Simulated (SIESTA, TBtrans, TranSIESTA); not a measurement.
# CN in line between two Sb chains (relaxed at zero bias, lead layers held): electron transport, part 5 of 5

How does CN in line between two Sb chains (relaxed at zero bias, lead layers held) carry current as the voltage rises? The current runs along the third cell vector; the first and last atoms are layers of the leads.

SIESTA 5.4.2, TranSIESTA 5.4.2 and TBtrans 5.4.2; PBE, numerical atomic orbitals (DZP), PseudoDojo norm-conserving files converted to PSML; Green functions with half-infinite leads (the session's first sound run).

So far, transmission at the Fermi level: step 5 (transmission at zero bias) 1.60; step 9 (bias 0.2 V) 1.62; step 11 (bias 0.4 V) 1.63; step 12 (bias 0.7 V) 1.62; step 15 (case bias reversed, bias -0.1 V) 1.59.

## 16. Transmission and current under bias, case bias reversed, bias -0.2 V

Level of this step: PBE, numerical atomic orbitals (DZP), PseudoDojo norm-conserving files converted to PSML; open system by non-equilibrium Green functions (TBtrans).

The self-consistent run for this step, of the same form as before, is left out; it ended after 7 cycles with 0.059 electron out of balance.

File TBT.fdf:

```
TS.Voltage -0.2 eV
%block TBT.k
  1 0 0 0.0
  0 1 0 0.0
  0 0 1 0.0
%endblock TBT.k
%block TBT.Contour.line
  from -2.0125 eV to 2.0125 eV
  delta 0.025 eV
  method mid-rule
%endblock TBT.Contour.line
TBT.T.Bulk true
TBT.DOS.Gf true
TBT.T.Eig 3
TBT.Elecs.Eta 0.0001 eV
TBT.DOS.A true
TBT.Current.Orb true
%include DEV.fdf
```

Started as:

```sh
> OMP_NUM_THREADS=1 mpirun -n 4 tbtrans TBT.fdf > reverse.tbt-0.2.out
```

The log of the run:

```text
[set-up: chosen lines alone; mixer, timer, moment and ruler lines and repeats of a warning are left out throughout]
                           *  WELCOME TO TBtrans  *
reinit: Reading from file TBT.fdf
reinit: System Label: DEV
tbt: Number of transport k-points = 1
tbt: Electronic temperature (reference)             =  300.0000 K
tbt: Voltage                                        =   -0.2000 Volts
tbt:           >> Electrodes <<
tbt: >> Left
tbt:   Chemical shift                               =   -0.100000 eV
tbt:   Electronic temperature                       =  300.000000 K
[...]
tbt:   Chemical shift                               =    0.100000 eV
tbt:   Electronic temperature                       =  300.000000 K
tbt:   Electrode self-energy imaginary Eta          =  0.1000E-03 eV
ts:              >> TBtrans contour <<
 Left principal cell is perfect!
 Right principal cell is perfect!
Region (6): [A]-device
  [ 4 -- 9 ]
  [ 1 -- 3 ]
  [ 4 -- 5 ]
  [ 10 -- 12 ]
  [ 8 -- 9 ]
Region (3): [TRI] device region
tbt: [memory] sum of electrode and sparse: 877.656 kB
tbt: Estimated file size of DEV.TBT.nc: 4.684 MB
[...]
Currents (ensure entire Fermi function window):
Left -> Right, V [V] / I [A]: -.200000     V / -.121373E-04 A
Left -> Right, V [V] / P [W]: -.200000     V / -.118973E-05 W
```

Wall time 1.7 s (4 MPI ranks of Arm Neoverse V1, shared host); peak memory 0.2 GiB.

One spin; bias -0.2 V. Table of transmission by energy, zero at the mean Fermi level:

```
energy (eV)  transmission
     -2.000         0.113
     -1.800         0.114
     -1.600         0.114
     -1.500         0.930
     -1.400         0.487
     -1.200         0.524
     -1.000         0.713
     -0.800          1.03
     -0.600          1.37
     -0.400          1.59
     -0.225          1.65
     -0.200          1.64
      0.000          1.57
      0.200          1.43
      0.400          1.26
      0.600          1.09
      0.800         0.967
      1.000         0.888
      1.200         0.856
      1.400         0.869
      1.600         0.920
      1.800         0.913
      2.000        0.0590
```

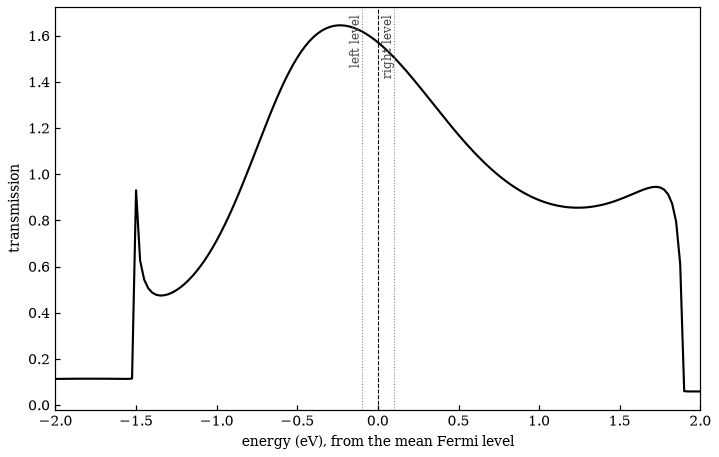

Transmission, plotted against energy.

The current is -24.3 μA for both spins, so I/V is 1.57 G0. TBtrans prints one spin, half of that. By hand: Landauer's sum over the window from -0.1 to 0.1 eV: T at five even points is 1.62, 1.60, 1.57, 1.54, 1.51, Simpson's rule gives a mean of 1.57, and I ≈ 77.48 µS × 1.57 × -0.2 V = -24.3 μA, with sharp Fermi edges.

## 17. The open system under bias, case bias reversed, bias -0.4 V

This step: PBE, numerical atomic orbitals (DZP), PseudoDojo norm-conserving files converted to PSML; open system by non-equilibrium Green functions (TranSIESTA 5.4.2).

The bias moves on to -0.4 V from the last converged density.

File DEV.fdf:

```
SystemLabel DEV
NumberOfAtoms 12
NumberOfSpecies 3
%block ChemicalSpeciesLabel
  1 51 Sb
  2 6 C
  3 7 N
%endblock ChemicalSpeciesLabel
LatticeConstant 1.0 Ang
%block LatticeVectors
  9.000000 0.000000 0.000000
  0.000000 9.000000 0.000000
  0.000000 0.000000 29.845900
%endblock LatticeVectors
AtomicCoordinatesFormat Ang
%block AtomicCoordinatesAndAtomicSpecies
  4.500000 4.500000 1.375000 1
  4.500000 4.500000 4.125000 1
  4.500000 4.500000 6.875000 1
  4.500000 4.500000 9.496675 1
  4.500000 4.500000 12.264253 1
  4.500000 4.500000 14.324701 2
  4.500000 4.500000 15.529050 3
  4.500000 4.500000 17.646170 1
  4.500000 4.500000 20.341484 1
  4.500000 4.500000 22.970900 1
  4.500000 4.500000 25.720900 1
  4.500000 4.500000 28.470900 1
%endblock AtomicCoordinatesAndAtomicSpecies
XC.Functional GGA
XC.Authors PBE
PAO.BasisSize DZP
PAO.EnergyShift 0.01 Ry
PAO.SplitNorm 0.15
Mesh.Cutoff 300 Ry
ElectronicTemperature 300 K
Spin non-polarized
MaxSCFIterations 120
SCF.MustConverge true
SCF.DM.Tolerance 0.002
SCF.H.Tolerance 0.03 eV
TS.SCF.DM.Tolerance 0.0001
TS.SCF.H.Tolerance 3.675e-04 Ry
SCF.Mixer.Method Pulay
SCF.Mixer.Weight 0.1
SCF.Mixer.History 4
WriteMullikenPop 1
%block kgrid.MonkhorstPack
  1 0 0 0.0
  0 1 0 0.0
  0 0 6 0.0
%endblock kgrid.MonkhorstPack
%block TS.Elecs
  Left
  Right
%endblock TS.Elecs
%block TS.Elec.Left
  HS ELEC.TSHS
  DM-init bulk
  chemical-potential Left
  semi-inf-direction -A3
  electrode-position 1
  bulk true
  Eta 0.0001 eV
  Out-of-core true
  tbt.Out-of-core false
%endblock TS.Elec.Left
%block TS.Elec.Right
  HS ELEC.TSHS
  DM-init bulk
  chemical-potential Right
  semi-inf-direction +A3
  electrode-position end -1
  bulk true
  Eta 0.0001 eV
  Out-of-core true
  tbt.Out-of-core false
%endblock TS.Elec.Right
%block TS.ChemPots
  Left
  Right
%endblock TS.ChemPots
%block TS.ChemPot.Left
  mu V/2
  contour.eq
    begin
      C-Left
      T-Left
    end
%endblock TS.ChemPot.Left
%block TS.Contour.C-Left
  part circle
  from -50.0 eV + V/2 to -10 kT + V/2
  points 25
  method g-legendre
%endblock TS.Contour.C-Left
%block TS.Contour.T-Left
  part tail
  from prev to inf
  points 10
  method g-fermi
%endblock TS.Contour.T-Left
%block TS.ChemPot.Right
  mu -V/2
  contour.eq
    begin
      C-Right
      T-Right
    end
%endblock TS.ChemPot.Right
%block TS.Contour.C-Right
  part circle
  from -50.0 eV - V/2 to -10 kT - V/2
  points 25
  method g-legendre
%endblock TS.Contour.C-Right
%block TS.Contour.T-Right
  part tail
  from prev to inf
  points 10
  method g-fermi
%endblock TS.Contour.T-Right
TS.Elecs.Neglect.Principal true
TS.Contours.Eq.Pole 2.5 eV
%block TS.Contours.nEq
  neq
%endblock TS.Contours.nEq
%block TS.Contour.nEq.neq
  part line
  from -|V|/2 - 5 kT to |V|/2 + 5 kT
  delta 0.02 eV
  method mid-rule
%endblock TS.Contour.nEq.neq
SaveElectrostaticPotential true
DM.UseSaveDM true
SolutionMethod transiesta
TS.Voltage -0.4 eV
TS.SCF.dQ.Converge false
TS.Contours.nEq.Eta 0.005 eV
```

Started as:

```sh
> OMP_NUM_THREADS=1 mpirun -n 4 siesta DEV.fdf > reverse.scf-0.4.out
```

The log of the run:

```text
[...]
initatomlists: Number of atoms, orbitals, and projectors:     12   206   196
siesta: k-grid: Number of k-points = 4
ts: Voltage                                         =   -0.4000 Volts
Attempting to read DM, EDM from TSDE file... Succeeded...
InitMesh: MESH = 96 x 96 x 320 = 2949120
[...]
iscf     Eharris(eV)        E_KS(eV)     FreeEng(eV)     dDmax    Ef(eV) dHmax(eV)
[...]
ts-scf:    8   -30687.964758   -30687.965380   -30687.965380  0.000163 -4.379738  0.004357
ts-q:    67.932    43.996     1.076    43.996     1.053  0.569E-01
[...]
ts-q:    67.932    43.996     1.076    43.996     1.053  0.570E-01
ts-scf:   11   -30687.961421   -30687.961692   -30687.961692  0.000036 -4.379738  0.001213
[...]
SCF Convergence by DM+H criterion
max |DM_out - DM_in|         :     0.0000360348
max |H_out - H_in|      (eV) :     0.0012125735
     Q(TS) - Q(dev)          :     0.0569800222
SCF cycle converged after 11 iterations
Total charge                  [Q]  :    159.05698
Excess charge                [dQ]  :  5.69800E-02
siesta:         Total =  -25168.566184
siesta:         Fermi =      -4.379738
dhscf: Vacuum level (max, mean) =    0.235208    0.025142 eV
Job completed
```

It took 13 s on 4 MPI ranks; peak memory 1.1 GiB.

The potential energy less that at 0 V, bias -0.4 V oscillates, so the rows of the table below give means over windows of 6.16 Å about each position, cut where the curve ends. Its maxima inside the range that stand out by 2 % of the span (Å: eV): 4.9: -0.173, 11.3: -0.0583, 17.4: 0.107, 22.4: 0.197. Its minima: 7.7: -0.212, 13.0: -0.108, 20.2: 0.0399, 24.7: 0.171.

Electrostatic, mean over the points within 1.5 Å of the atoms' projections. Potential energy less that at 0 V, bias -0.4 V against z; means over each step:

```
z (Å)  potential energy less that at 0 V, bias -0.4 V (eV)
 3.08                                               -0.183
 9.24                                               -0.129
15.40                                             -0.00659
21.56                                                0.134
27.72                                                0.183
```

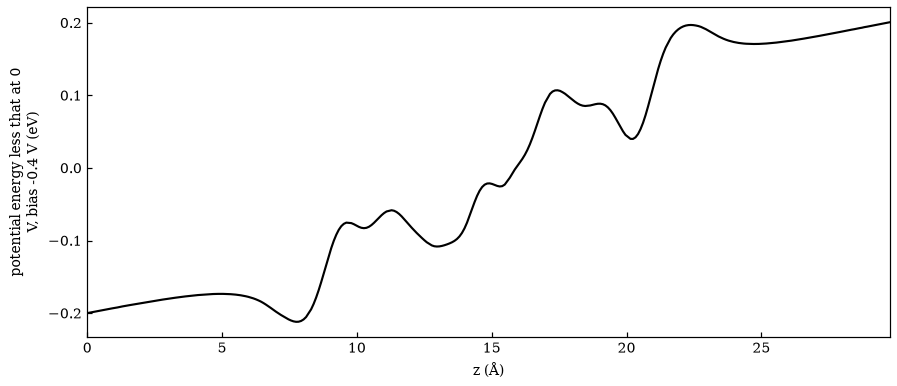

Potential energy less that at 0 V, bias -0.4 V against z.

The open region is not held to a fixed charge; it ends 0.057 electron over neutrality, which can shift levels. Over a third of the bias falls in the electrode layers or within 2 Å of them; a longer scattering region was not tried.

## 18. Transmission and current under bias, case bias reversed, bias -0.4 V

This step: PBE, numerical atomic orbitals (DZP), PseudoDojo norm-conserving files converted to PSML; open system by non-equilibrium Green functions (TBtrans 5.4.2).

TBT.fdf, as its differences from that of step 16:

```diff
@@ -1,2 +1,2 @@
-TS.Voltage -0.2 eV
+TS.Voltage -0.4 eV
 %block TBT.k
```

Started as:

```sh
> OMP_NUM_THREADS=1 mpirun -n 4 tbtrans TBT.fdf > reverse.tbt-0.4.out
```

The log of the run:

```text
[set-up: chosen lines alone; mixer, timer, moment and ruler lines and repeats of a warning are left out throughout]
                           *  WELCOME TO TBtrans  *
reinit: Reading from file TBT.fdf
reinit: System Label: DEV
tbt: Number of transport k-points = 1
tbt: Electronic temperature (reference)             =  300.0000 K
tbt: Voltage                                        =   -0.4000 Volts
tbt:           >> Electrodes <<
tbt: >> Left
tbt:   Chemical shift                               =   -0.200000 eV
tbt:   Electronic temperature                       =  300.000000 K
[...]
tbt:   Chemical shift                               =    0.200000 eV
tbt:   Electronic temperature                       =  300.000000 K
tbt:   Electrode self-energy imaginary Eta          =  0.1000E-03 eV
ts:              >> TBtrans contour <<
 Left principal cell is perfect!
 Right principal cell is perfect!
Region (6): [A]-device
  [ 4 -- 9 ]
  [ 1 -- 3 ]
  [ 4 -- 5 ]
  [ 10 -- 12 ]
  [ 8 -- 9 ]
Region (3): [TRI] device region
tbt: [memory] sum of electrode and sparse: 877.656 kB
tbt: Estimated file size of DEV.TBT.nc: 4.684 MB
[...]
Currents (ensure entire Fermi function window):
Left -> Right, V [V] / I [A]: -.400000     V / -.235394E-04 A
Left -> Right, V [V] / P [W]: -.400000     V / -.459863E-05 W
```

Run time: 1.8 s. Hardware: 4 MPI ranks; peak memory 0.21 GiB.

One spin; bias -0.4 V. Transmission against energy, zero at the mean Fermi level:

```
energy (eV)  transmission
     -2.000         0.113
     -1.800         0.114
     -1.600         0.114
     -1.400         0.656
     -1.200         0.539
     -1.000         0.722
     -0.800          1.04
     -0.600          1.37
     -0.400          1.56
     -0.250          1.59
     -0.200          1.59
      0.000          1.53
      0.200          1.41
      0.400          1.26
      0.600          1.11
      0.800         0.991
      1.000         0.915
      1.200         0.886
      1.400         0.901
      1.600         0.940
      1.800        0.0593
      2.000        0.0586
```

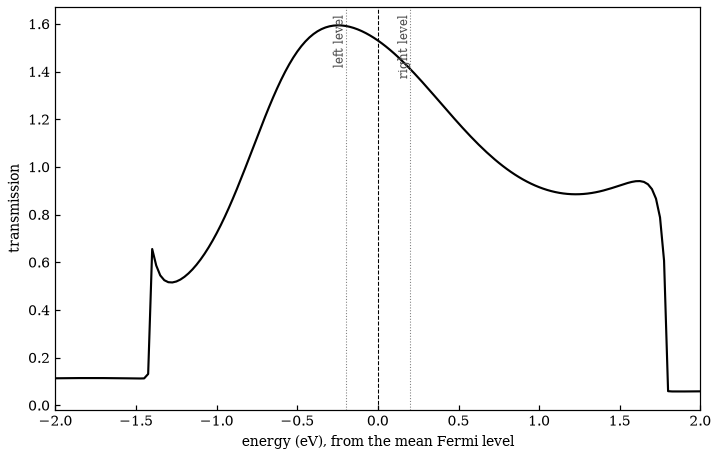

Transmission, plotted against energy.

The current is -47.1 μA for both spins, so I/V is 1.52 G0. TBtrans prints one spin, half of that.

## 19. The series together

The series side by side:

```
bias (V)  current (A, both spins)
    -0.4                 -4.71e-5
    -0.2                 -2.43e-5
    -0.1                 -1.23e-5
     0.1                  1.25e-5
     0.2                  2.50e-5
     0.4                  4.98e-5
     0.7                  8.40e-5
```

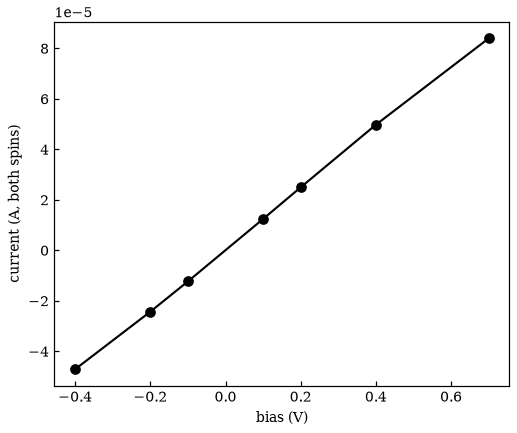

The series as plots.

The runs together. The transmission by energy, zero at the mean Fermi level:

```
energy (eV)    -0.4    -0.2    -0.1     0.2     0.4     0.7
     -2.000   0.113   0.113   0.113   0.113   0.112   0.111
     -1.500   0.113   0.930   0.543   0.654   0.111   0.110
     -1.400   0.656   0.487   0.462   0.501    1.06   0.109
     -1.000   0.722   0.713   0.711   0.711   0.719   0.747
     -0.500    1.48    1.51    1.51    1.48    1.45    1.36
     -0.250    1.59    1.64    1.66    1.68    1.66    1.59
     -0.225    1.59    1.65    1.66    1.68    1.67    1.60
     -0.200    1.59    1.64    1.66    1.68    1.67    1.61
      0.000    1.53    1.57    1.59    1.62    1.63    1.62
      0.500    1.18    1.17    1.17    1.16    1.16    1.18
      1.000   0.915   0.888   0.878   0.859   0.856   0.868
      1.500   0.922   0.891   0.884   0.896   0.941    1.12
      1.850  0.0580   0.794   0.954    1.25  0.0595  0.0596
      2.000  0.0586  0.0590  0.0593  0.0595  0.0597  0.0603
```

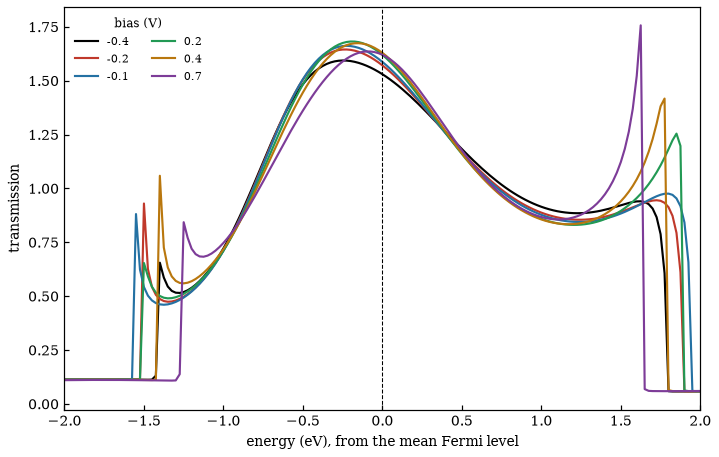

Transmission, plotted against energy.

## 20. Current against voltage, case bias reversed

This step: PBE, numerical atomic orbitals (DZP), PseudoDojo norm-conserving files converted to PSML; open system by non-equilibrium Green functions (SIESTA post-processed).

The current through one cell, both spins by bias:

```
bias (V)  self-consistent (μA)  from the zero-bias transmission (μA)
   0.000                     0                                     0
  -0.100                 -12.3                                 -12.4
  -0.200                 -24.3                                 -24.7
  -0.400                 -47.1                                 -49.1
```

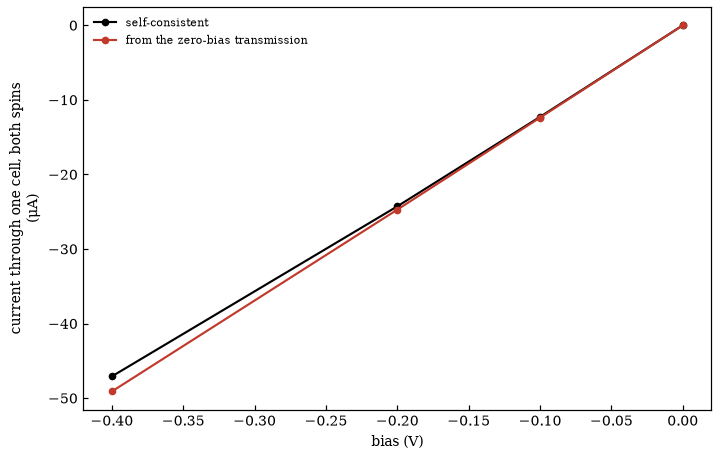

Current through one cell, both spins, plotted against bias.

## 21. Summary of results

```
conductance, first run                                                               : 1.60 G₀
largest force component left on a free atom in the relaxation shown, at its settings : 0.0372 eV/Å
current at 0.7 V, first run                                                          : 84.0 μA
current at -0.4 V, bias reversed                                                     : -47.1 μA
```

**Reading.** The junction conducts 1.60 G0 at zero bias and carries 84.0 μA at 0.7 V. At ±0.4 V the two polarities differ by a factor of 1.06. The junction passes 53 % of what the lead's channels allow. At 0.7 V the self-consistent current is 1.00 times what the zero-bias transmission gives. The leads are evenly spaced chains of single atoms, an idealisation: real ones can dimerise or buckle, and some carry moments. Of the session's 31 records, 13 are not shown: repeated electrode runs and relaxations, cycles of the same form as earlier ones, some side tests of settings, or summaries that rest on unsound runs.

[Logs are printed without paths, hosts, clocks, repeated set-up lines and the standing remarks that a program may print on its own settings, such as how far it seeks lower states.]

[Hosts, paths, dates, database ids (printed as entryN), source tags and the programs' standing remarks are cut or masked in the printed files.]

[The hand estimate by Mott's formula is printed only where it lies within 25 % of the full integral.]
